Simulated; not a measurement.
**Ag(111) / 4 layers Al(111) / Ag(111): conductance against the span of the density's k-mesh**

A convergence study of Ag(111) / 4 layers Al(111) / Ag(111) over the span of the density's k-mesh.

Calculated with an electronic-structure code; plane-wave DFT, PBE, PAW files; ballistic transport by layer matching (Landauer), zero bias.

## 1. The structure

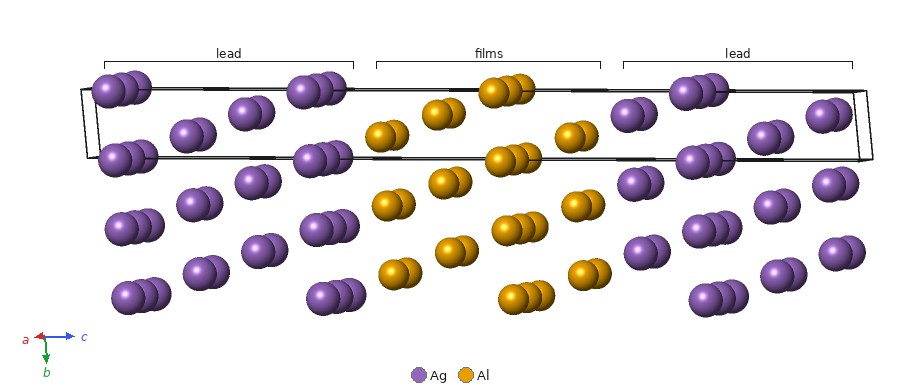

Start, viewed from the side, with the c axis across the page; silver purple, aluminium orange. 2×3×1 cells are drawn. Some periodic images of atoms are drawn too.

The cell holds 12 atoms: 8 Ag and 4 Al. Cell: a = 2.889 Å, b = 2.889 Å, c = 28.048 Å, α = 90.0°, β = 90.0°, γ = 120.0°. It derives from Ag and Al. Regions: lead, 8 atoms (8 Ag); films, 4 atoms (4 Al). The structure is stacked along c, and the current runs across the ab planes.

## 2. Rung 1

This rung of a ladder sets the span of the density's k-mesh to 8 Å, coarser than advised. Energies from -0.27 to 0.27 eV in steps of 0.036 eV cover the slope of the Fermi function at 300 K, so the program can form a conductance.

Input file input.yaml:

```yaml
crystal:
  lattice:
    - [2.8893797293, 0.0, 0.0]
    - [-1.4446898646, 2.5022762467, 0.0]
    - [0.0, 0.0, 28.0476291493]
  atoms:
    - { symbol: Ag, position: [0.0, 0.0, 0.0420564722] }
    - { symbol: Ag, position: [0.3333333333, 0.6666666667, 0.1261694165] }
    - { symbol: Ag, position: [0.6666666667, 0.3333333333, 0.2102823609] }
    - { symbol: Ag, position: [0.0, 0.0, 0.2943953052] }
    - { symbol: Al, position: [0.3333333333, 0.6666666667, 0.3773388331] }
    - { symbol: Al, position: [0.6666666667, 0.3333333333, 0.4591129444] }
    - { symbol: Al, position: [0.0, 0.0, 0.5408870556] }
    - { symbol: Al, position: [0.3333333333, 0.6666666667, 0.6226611669] }
    - { symbol: Ag, position: [0.6666666667, 0.3333333333, 0.7056046948] }
    - { symbol: Ag, position: [0.0, 0.0, 0.7897176391] }
    - { symbol: Ag, position: [0.3333333333, 0.6666666667, 0.8738305835] }
    - { symbol: Ag, position: [0.6666666667, 0.3333333333, 0.9579435278] }
kpoints:
  mp_grid: { grid: [4, 4, 1] }
hamiltonian:
  xc: pbe
scf:
  occupations: { method: fermi_dirac, width: 0.1 }
output:
  transmission:
    leads: [[0, 1]]
    kmesh: [18, 18]
    e_range: [-0.27, 0.27]
    de: 0.036
```

On the command line:

```
$ dft run input.yaml --threads 4 --pin off --max-ram 8192MiB --backend cpu --events-out ev --progress --plain --runs-dir out
```

Numbers of over 12 decimals in the logs are rounded to 6 here.

What it wrote:

```text
Engine: dft, x86_64-unknown-linux-gnu
Pseudopotentials: kind: paw
Pseudopotential: Ag, paw, valence charge 19, recommended cutoff 420 eV (normal), Ag.paw
Pseudopotential: Al, paw, valence charge 3, recommended cutoff 420 eV (normal), Al.paw
Functional definition: PBE
  parameter kappa = 0.804
  parameter beta = 0.066725
  exchange = pbe_x(kappa = kappa, mu = beta*pi^2/3)
  correlation = pbe_c(beta = beta)
Crystal: 12 atoms, lattice volume = 202.785 Å³
Basis set: ecut = 420 eV, 3957 PW (Γ)
Bands: 99, of which v1, the nominal top of the filled ones, is band 82 counted from 1 (81 counted from 0)
Symmetry: 12 space group operations
Space group: P-3m1 (ITA 164), of the structure as read, at distance tolerance 5.9e-5 Å
k-points: 4 of 16
Non-local potential: Ag, projectors of the file, l = 0: 3, l = 1: 2, l = 2: 2, l = 3: 1
Non-local potential: Al, projectors of the file, l = 0: 2, l = 1: 2, l = 2: 1
PAW form: soft (Blöchl's): semilocal exchange-correlation on the pseudo side does not see the compensation charge
PAW one-centre angular grid: Ag, 590 points (default); XC on 64 Gauss nodes
PAW one-centre angular grid: Al, 110 points (default); XC on 64 Gauss nodes
Initial density: superposition of atomic densities (neutral atoms: chi_scale 0, normalization atom), corrected by the library's trained network
Initial wavefunctions: pseudopotential atomic-orbital guess
Functional: x = pbe(κ = 0.804, μ = 0.219515), c = pbe(β = 0.066725)
SCF iter   1: F=—  HF=-62873.437669 eV  |F-HF|=—  |Δ(HF+E_count)|=         —  Δρ=3.97e-3  dr2=6.76e-1  ethr=1.77e-3  ⟨swp⟩=6.0  Hψ=1365  notcnv=0  defer=11
preconditioner: auto → Kerker (q_TF=auto, 2.633 Å⁻¹)  [metal: Δε(μ)=0.123 eV  Ē_g=8.876 eV  σ=0.100 eV  W_gap=0.28  n_scr=64 (ndim 8)  ℏωp=26.1 eV  f_vac=0.000  D(μ)=3.61/eV (n_scr^D=16)]
SCF iter   2: F=—  HF=-62873.420513 eV  |F-HF|=—  |Δ(HF+E_count)|=   1.72e-2  Δρ=2.55e-3  dr2=4.37e-1  ethr=4.12e-4  ⟨swp⟩=1.5  Hψ=459  notcnv=0  defer=12
SCF iter   3: F=—  HF=-62873.402954 eV  |F-HF|=—  |Δ(HF+E_count)|=   1.76e-2  Δρ=1.05e-3  dr2=2.10e-2  ethr=2.67e-4  ⟨swp⟩=1.0  Hψ=372  notcnv=0  defer=12
SCF iter   4: F=—  HF=-62873.402314 eV  |F-HF|=—  |Δ(HF+E_count)|=   6.40e-4  Δρ=3.57e-4  dr2=2.02e-3  ethr=1.28e-5  ⟨swp⟩=1.0  Hψ=372  notcnv=0  defer=12
SCF iter   5: F=—  HF=-62873.402270 eV  |F-HF|=—  |Δ(HF+E_count)|=   4.37e-5  Δρ=9.69e-5  dr2=3.25e-4  ethr=1.23e-6  ⟨swp⟩=1.0  Hψ=372  notcnv=0  defer=12
SCF iter   6: F=—  HF=-62873.402279 eV  |F-HF|=—  |Δ(HF+E_count)|=   8.84e-6  Δρ=4.19e-5  dr2=6.00e-5  ethr=1.98e-7  ⟨swp⟩=1.0  Hψ=372  notcnv=0  defer=12
SCF iter   7: F=—  HF=-62873.402514 eV  |F-HF|=—  |Δ(HF+E_count)|=   2.35e-4  Δρ=1.86e-5  dr2=5.56e-6  ethr=3.66e-8  ⟨swp⟩=1.0  Hψ=373  notcnv=0  defer=12
SCF iter   8: F=—  HF=-62873.402514 eV  |F-HF|=—  |Δ(HF+E_count)|=   3.73e-7  Δρ=8.53e-6  dr2=7.65e-7  ethr=3.39e-9  ⟨swp⟩=1.5  Hψ=376  notcnv=0  defer=12
SCF iter   9: F=-62873.402514 eV  HF=-62873.402514 eV  |F-HF|=2.22e-8  |Δ(HF+E_count)|=   3.82e-8  Δρ=1.55e-6  dr2=2.58e-8  ethr=6.10e-11  ⟨swp⟩=7.8  Hψ=1179  notcnv=0
SCF 1 converged in 9 iterations: F = -62873.402514 eV  dr2 = 2.58e-8
  greatest PAW one-centre occupation: 1.000 electrons in one spin orbital (limit 2), on the Ag atom at site 8 (counted from 0), in its partial waves of l = 0
transmission: 132 of 1295 steps passed
transmission: 264 of 1295 steps passed
[...]
transmission: 1295 of 1295 steps passed
SCF converged after 9 iterations
Free energy (F): -62873.402514 eV
Harris-Foulkes:  -62873.402514 eV  (|F-HF|=2.22e-8)
Internal energy: -62873.277407 eV  (E = F + TS)
E sigma→0 (E₀):  -62873.339960 eV
Entropy (-TS):   -0.125107 eV (-10.426 meV/atom)
Fermi energy:    14.256900 eV
--- Per-component energies (eV) ---
  E_band       = -2230.945919
  E_kinetic    = 4311.717027
  E_local      = -121875.007641  (includes V_loc(G=0)·N_el)
  E_nonlocal   = 679.259939
  E_hartree    = 59977.178715
  E_xc         = -1639.659467
  E_vxc        = -1997.580897  (∫ρ·V_xc dr)
  E_paw        = -33083.578951  (= ΣΔE_a)
  E_vpaw       = -3303.659292  (= ΣTr[D̂ρ^β])
  E_aug_tail   = 0.002601  (compensation charges beyond the density's cutoff)
  E_ewald      = 28756.810370
  E_smearing   = -0.125107  (= −TS)
  E_closure    = -0.000000  (closes the sum)
  Σ components = -62873.402514   (vs F -62873.402514, Δ=0.00e0)
--- Band table (eV) ---
  k-point 0: bands = [... 78 lower, 11.1003, 11.1003, 11.2595, 11.2595, 11.5314, 13.1714, 13.4468, 16.0425, ... 13 higher]
  k-point 1: bands = [... 78 lower, 11.3175, 11.5236, 12.0830, 13.3524, 13.7263, 15.4393, 15.7437, 16.5673, ... 13 higher]
  k-point 2: bands = [... 78 lower, 13.4240, 13.7333, 14.2481, 14.5986, 14.8941, 15.2033, 15.3100, 15.6119, ... 13 higher]
  k-point 3: bands = [... 78 lower, 13.7008, 13.9409, 13.9449, 14.3601, 14.5373, 15.0458, 15.1478, 16.0214, ... 13 higher]
--- Transmission ---
  basis      : 61 plane waves across, 35 finite elements along
  points     : 37, standing for a mesh of 18 x 18
  filling    : by the input's occupations and mesh, since the crystals that have channels conduct as metals do. If one of these is a semiconductor, that mesh has misplaced its level
  energies   : 16 from -0.270000 to 0.270000 eV about the Fermi level, 0.036000 eV apart; the leads are filled to 0.000000 eV, and channels, transmission and decay are at 0.018000 eV
  crystal 0  : Ag1, at the sites [0, 1], period 2.3592 Å, over 18.87 Å; its Hamiltonian steps by up to 16.7 meV
    offset         : up to 0.0000 Å between an atom of the period and one for which it stands
    filled         : 24.5 meV under the level at which it is neutral
    channels       : 8.055556e-1 a spin
    conductance    : 8.6344e14 S/m² at 300 K; may be off by some 0.0 % by where its bands' edges are placed, 7.8 % from the k-mesh, 0.0 % from the distance to neutral
    slowest decay  : 0.0622 /Å at (0.0556, 0.0000)
  junction   : crystal 0 to crystal 0, 0.70 to 26.39 Å
    transmission   : 7.112961e-1 a spin
    conductance    : 7.6516e14 S/m² at 300 K (7.2495e14 on every other point, 7.6478e14 on every other energy)
    error estimate : 0.0 % from the energy spacing and 0.0 % from band edges of the leads and from resonances (wavevectors taken as independent; lower de), 9.0 % from the k-mesh, 1.0 % from the steps of its leads' Hamiltonians or their offsets (lay more layers), 0.4 % from the distance to neutral
    resistance     : 1.4871e-4 Ω µm² beyond half of each lead's own
```

Run time: 9.6 s. Hardware: 4 threads of Intel Xeon Platinum 8488C (Sapphire Rapids), shared host; peak memory 0.64 GiB.

The run finished; it serves as a test, and its numbers are not taken as the result.

## 3. Rung 2

This rung of a ladder sets the span of the density's k-mesh to 12 Å, coarser than advised.

input.yaml: that of step 2 with these lines changed.

```diff
@@ -19,3 +19,3 @@
 kpoints:
-  mp_grid: { grid: [4, 4, 1] }
+  mp_grid: { grid: [5, 5, 1] }
 hamiltonian:
```

What it wrote:

```text
[...]
Crystal: 12 atoms, lattice volume = 202.785 Å³
Basis set: ecut = 420 eV, 3957 PW (Γ)
Bands: 99, of which v1, the nominal top of the filled ones, is band 82 counted from 1 (81 counted from 0)
Symmetry: 12 space group operations
[...]
k-points: 5 of 25
[...]
SCF iter   1: F=—  HF=-62874.932711 eV  |F-HF|=—  |Δ(HF+E_count)|=         —  Δρ=2.12e-3  dr2=3.47e-2  ethr=1.77e-3  ⟨swp⟩=6.0  Hψ=1678  notcnv=0  defer=19
[...]
SCF iter   7: F=-62874.932119 eV  HF=-62874.932119 eV  |F-HF|=2.22e-8  |Δ(HF+E_count)|=   1.61e-7  Δρ=3.47e-6  dr2=3.67e-8  ethr=6.10e-11  ⟨swp⟩=8.0  Hψ=1792  notcnv=0
SCF 1 converged in 7 iterations: F = -62874.932119 eV  dr2 = 3.67e-8
[...]
transmission: 132 of 1295 steps passed
transmission: 264 of 1295 steps passed
[...]
transmission: 1295 of 1295 steps passed
SCF converged after 7 iterations
Free energy (F): -62874.932119 eV
[...]
Internal energy: -62874.831861 eV  (E = F + TS)
E sigma→0 (E₀):  -62874.881990 eV
Entropy (-TS):   -0.100259 eV (-8.355 meV/atom)
Fermi energy:    14.576360 eV
[...]
--- Band table (eV; the first three rows and the last of 5) ---
  k-point 0: bands = [... 78 lower, 11.1257, 11.1257, 11.2979, 11.2979, 11.5398, 13.2031, 13.4137, 16.0048, ... 13 higher]
  k-point 1: bands = [... 78 lower, 11.1672, 11.3399, 11.6732, 12.8459, 13.1672, 14.9053, 15.1222, 17.1148, ... 13 higher]
  k-point 2: bands = [... 78 lower, 12.4793, 12.7289, 12.9503, 13.6910, 13.8933, 14.6468, 15.3108, 15.8391, ... 13 higher]
  k-point 4: bands = [... 78 lower, 14.2706, 14.3131, 14.8884, 15.3815, 15.7144, 15.9081, 15.9940, 16.2842, ... 13 higher]
--- Transmission ---
  basis      : 61 plane waves across, 35 finite elements along
  points     : 37, standing for a mesh of 18 x 18
[...]
filled         : 261.0 meV over the level at which it is neutral
    channels       : 8.055556e-1 a spin
[...]
slowest decay  : 0.0970 /Å at (0.4444, 0.1111)
  junction   : crystal 0 to crystal 0, 0.70 to 26.39 Å
    transmission   : 6.634797e-1 a spin
[...]
resistance     : 2.4190e-4 Ω µm² beyond half of each lead's own
```

Run time: 9.1 s. Hardware: 4 threads; peak memory 0.72 GiB; 33 s of CPU time.

The run finished; it serves as a test, and its numbers are not taken as the result.

## 4. Rung 3

This rung of a ladder sets the span of the density's k-mesh to 18 Å.

input.yaml: that of step 3 with these lines changed.

```diff
@@ -19,3 +19,3 @@
 kpoints:
-  mp_grid: { grid: [5, 5, 1] }
+  mp_grid: { grid: [8, 8, 1] }
 hamiltonian:
```

What it wrote:

```text
[...]
Crystal: 12 atoms, lattice volume = 202.785 Å³
Basis set: ecut = 420 eV, 3957 PW (Γ)
Bands: 99, of which v1, the nominal top of the filled ones, is band 82 counted from 1 (81 counted from 0)
Symmetry: 12 space group operations
[...]
k-points: 10 of 64
[...]
SCF iter   1: F=—  HF=-62874.513903 eV  |F-HF|=—  |Δ(HF+E_count)|=         —  Δρ=1.50e-3  dr2=7.71e-2  ethr=1.77e-3  ⟨swp⟩=5.6  Hψ=3391  notcnv=0  defer=36
[...]
SCF iter   9: F=-62874.514847 eV  HF=-62874.514847 eV  |F-HF|=1.53e-8  |Δ(HF+E_count)|=   1.89e-8  Δρ=1.28e-6  dr2=1.75e-8  ethr=6.10e-11  ⟨swp⟩=7.4  Hψ=3076  notcnv=0
SCF 1 converged in 9 iterations: F = -62874.514847 eV  dr2 = 1.75e-8
[...]
transmission: 132 of 1295 steps passed
transmission: 264 of 1295 steps passed
[...]
transmission: 1295 of 1295 steps passed
SCF converged after 9 iterations
Free energy (F): -62874.514847 eV
[...]
Internal energy: -62874.396688 eV  (E = F + TS)
E sigma→0 (E₀):  -62874.455768 eV
Entropy (-TS):   -0.118159 eV (-9.847 meV/atom)
Fermi energy:    14.271377 eV
[...]
--- Band table (eV; the first three rows and the last of 10) ---
  k-point 0: bands = [... 78 lower, 11.1174, 11.1174, 11.2965, 11.2965, 11.5365, 13.1986, 13.4195, 16.0136, ... 13 higher]
  k-point 1: bands = [... 78 lower, 11.1351, 11.1778, 11.3159, 12.1233, 12.4468, 14.0913, 14.1964, 16.4715, ... 13 higher]
  k-point 2: bands = [... 78 lower, 11.3542, 11.5210, 12.0825, 13.3500, 13.7242, 15.4258, 15.7481, 16.5049, ... 13 higher]
  k-point 9: bands = [... 78 lower, 13.3763, 13.9997, 15.0923, 15.1001, 15.9830, 16.3119, 16.5042, 16.5467, ... 13 higher]
--- Transmission ---
  basis      : 61 plane waves across, 35 finite elements along
  points     : 37, standing for a mesh of 18 x 18
[...]
filled         : 61.5 meV under the level at which it is neutral
    channels       : 8.055556e-1 a spin
[...]
slowest decay  : 0.0547 /Å at (0.0556, 0.0000)
  junction   : crystal 0 to crystal 0, 0.70 to 26.39 Å
    transmission   : 6.965752e-1 a spin
[...]
resistance     : 1.7890e-4 Ω µm² beyond half of each lead's own
```

Wall time 11 s (4 threads); peak memory 0.76 GiB.

This step gave:

| Item | Value |
| --- | --- |
| free energy | -62874.5148 eV |
| energy at zero smearing | -62874.4558 eV |
| Fermi energy | 14.27 eV |
| cell area | 7.230 Å² |
| step of the lead's potential | 18.9 meV |
| ballistic conductance of the lead | 8.64e14 S/m² |
| estimated errors of the lead's conductance | 0, 7.8, 0.1 % (band edges, k-mesh, distance from neutral) |
| lead conductance per cell | 0.8061 G₀ |
| conductance of the junction | 7.48e14 S/m² |
| junction conductance per cell | 0.6982 G₀ |
| estimated errors of the junction's conductance | 0, 0, 8.5, 1.1, 0.6 % (energy step, band edges, k-mesh, leads' steps, distance from neutral) |
| area resistance that the stack adds (contact term taken off, spin by spin) | 0.1789 fΩ m² |

Per spin. Table of transmission, zone mean by energy, zero at the Fermi level:

| energy (eV) | transmission, zone mean |
| --- | --- |
| -0.270 | 0.741 |
| -0.234 | 0.739 |
| -0.198 | 0.735 |
| -0.162 | 0.729 |
| -0.126 | 0.717 |
| -0.090 | 0.705 |
| -0.054 | 0.702 |
| -0.018 | 0.699 |
| 0.018 | 0.697 |
| 0.054 | 0.695 |
| 0.090 | 0.693 |
| 0.126 | 0.691 |
| 0.162 | 0.688 |
| 0.198 | 0.683 |
| 0.234 | 0.677 |
| 0.270 | 0.671 |

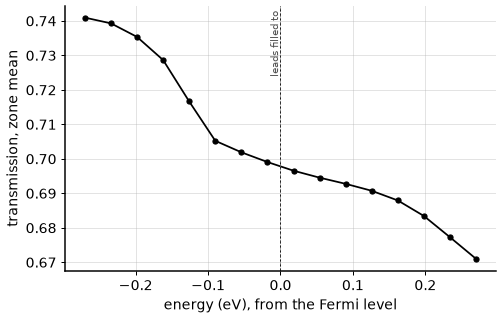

Transmission, zone mean against energy.

The lead's potential steps by 19 meV from period to period, small in itself. The program estimates the junction's conductance to 8.5 % from the k-mesh, 0.6 % from the leads' distance from neutral and 1.1 % from their steps.

## 5. Rung 4

This rung of a ladder sets the span of the density's k-mesh to 27 Å.

input.yaml: that of step 4 with these lines changed.

```diff
@@ -19,3 +19,3 @@
 kpoints:
-  mp_grid: { grid: [8, 8, 1] }
+  mp_grid: { grid: [11, 11, 1] }
 hamiltonian:
```

What it wrote:

```text
[...]
Crystal: 12 atoms, lattice volume = 202.785 Å³
Basis set: ecut = 420 eV, 3957 PW (Γ)
Bands: 99, of which v1, the nominal top of the filled ones, is band 82 counted from 1 (81 counted from 0)
Symmetry: 12 space group operations
[...]
k-points: 16 of 121
[...]
--- Transmission ---
  basis      : 61 plane waves across, 35 finite elements along
  points     : 37, standing for a mesh of 18 x 18
[...]
filled         : 115.4 meV over the level at which it is neutral
    channels       : 8.055556e-1 a spin
[...]
slowest decay  : 0.0859 /Å at (0.0556, 0.0000)
  junction   : crystal 0 to crystal 0, 0.70 to 26.39 Å
    transmission   : 6.932239e-1 a spin
[...]
resistance     : 1.8656e-4 Ω µm² beyond half of each lead's own
[key lines of the parts left out:]
SCF converged after 10 iterations
Free energy (F): -62874.583995 eV
Fermi energy:    14.384302 eV
```

Wall time 11 s (4 threads); peak memory 0.82 GiB.

Numbers from this step:

```
free energy                                                                : -62874.5840 eV
energy at zero smearing                                                    : -62874.5342 eV
Fermi energy                                                               : 14.38 eV
step of the lead's potential                                               : 12.2 meV
ballistic conductance of the lead                                          : 8.63e14 S/m²
estimated errors of the lead's conductance                                 : 0, 7.8, 0 % (band edges, k-mesh, distance from neutral)
lead conductance per cell                                                  : 0.8055 G₀
conductance of the junction                                                : 7.43e14 S/m²
junction conductance per cell                                              : 0.6938 G₀
estimated errors of the junction's conductance                             : 0, 0, 8.5, 0.9, 1 % (energy step, band edges, k-mesh, leads' steps, distance from neutral)
area resistance that the stack adds (contact term taken off, spin by spin) : 0.1866 fΩ m²
```

The conductance of the junction is 7.4e14 S/m², 0.63 % under the 7.5e14 S/m² of the last finished run, within the error estimates, leads' steps apart, of 8.5 and 8.5 %.

## 6. Rung 5

This rung of a ladder sets the span of the density's k-mesh to 40 Å.

input.yaml: that of step 5 with these lines changed.

```diff
@@ -19,3 +19,3 @@
 kpoints:
-  mp_grid: { grid: [11, 11, 1] }
+  mp_grid: { grid: [16, 16, 1] }
 hamiltonian:
```

What it wrote:

```text
[...]
Crystal: 12 atoms, lattice volume = 202.785 Å³
Basis set: ecut = 420 eV, 3957 PW (Γ)
Bands: 99, of which v1, the nominal top of the filled ones, is band 82 counted from 1 (81 counted from 0)
Symmetry: 12 space group operations
[...]
k-points: 30 of 256
[...]
--- Transmission ---
  basis      : 61 plane waves across, 35 finite elements along
  points     : 37, standing for a mesh of 18 x 18
[...]
filled         : 41.3 meV under the level at which it is neutral
    channels       : 8.055556e-1 a spin
[...]
slowest decay  : 0.0590 /Å at (0.0556, 0.0000)
  junction   : crystal 0 to crystal 0, 0.70 to 26.39 Å
    transmission   : 6.924232e-1 a spin
[...]
resistance     : 1.8834e-4 Ω µm² beyond half of each lead's own
[key lines of the parts left out:]
SCF converged after 10 iterations
Free energy (F): -62874.580535 eV
Fermi energy:    14.298762 eV
```

Run time: 15 s. Hardware: 4 threads; peak memory 0.96 GiB.

This step gave:

```
free energy                                                                : -62874.5805 eV
energy at zero smearing                                                    : -62874.5320 eV
Fermi energy                                                               : 14.30 eV
step of the lead's potential                                               : 10.6 meV
ballistic conductance of the lead                                          : 8.64e14 S/m²
lead conductance per cell                                                  : 0.8058 G₀
junction conductance per cell                                              : 0.6931 G₀
estimated errors of the junction's conductance                             : 0, 0, 8.5, 0.7, 0.3 % (energy step, band edges, k-mesh, leads' steps, distance from neutral)
area resistance that the stack adds (contact term taken off, spin by spin) : 0.1883 fΩ m²
```

Per spin. Table of transmission, zone mean by energy, zero at the Fermi level:

| energy (eV) | transmission, zone mean |
| --- | --- |
| -0.270 | 0.735 |
| -0.234 | 0.730 |
| -0.198 | 0.719 |
| -0.162 | 0.706 |
| -0.126 | 0.700 |
| -0.090 | 0.697 |
| -0.054 | 0.695 |
| -0.018 | 0.694 |
| 0.018 | 0.692 |
| 0.054 | 0.691 |
| 0.090 | 0.689 |
| 0.126 | 0.686 |
| 0.162 | 0.681 |
| 0.198 | 0.675 |
| 0.234 | 0.670 |
| 0.270 | 0.666 |

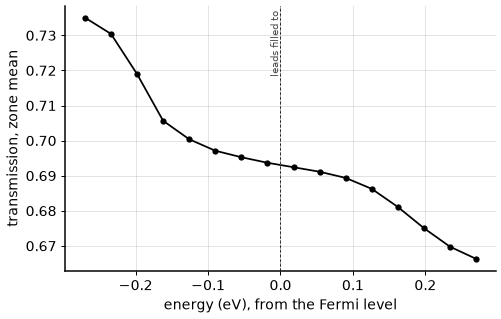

Transmission, zone mean, plotted against energy.

The conductance of the junction is 7.4e14 S/m², 0.10 % under the 7.4e14 S/m² of the last finished run, within the error estimates, leads' steps apart, of 8.5 and 8.5 %.

(Continued in part 2 of 2.)

[Logs are printed without paths, hosts, clocks, repeated set-up lines and the standing remarks that a program may print on its own settings, such as how far it seeks lower states.]

[Hosts, paths, dates, database ids (printed as entryN), source tags and the programs' standing remarks are cut or masked in the printed files.]
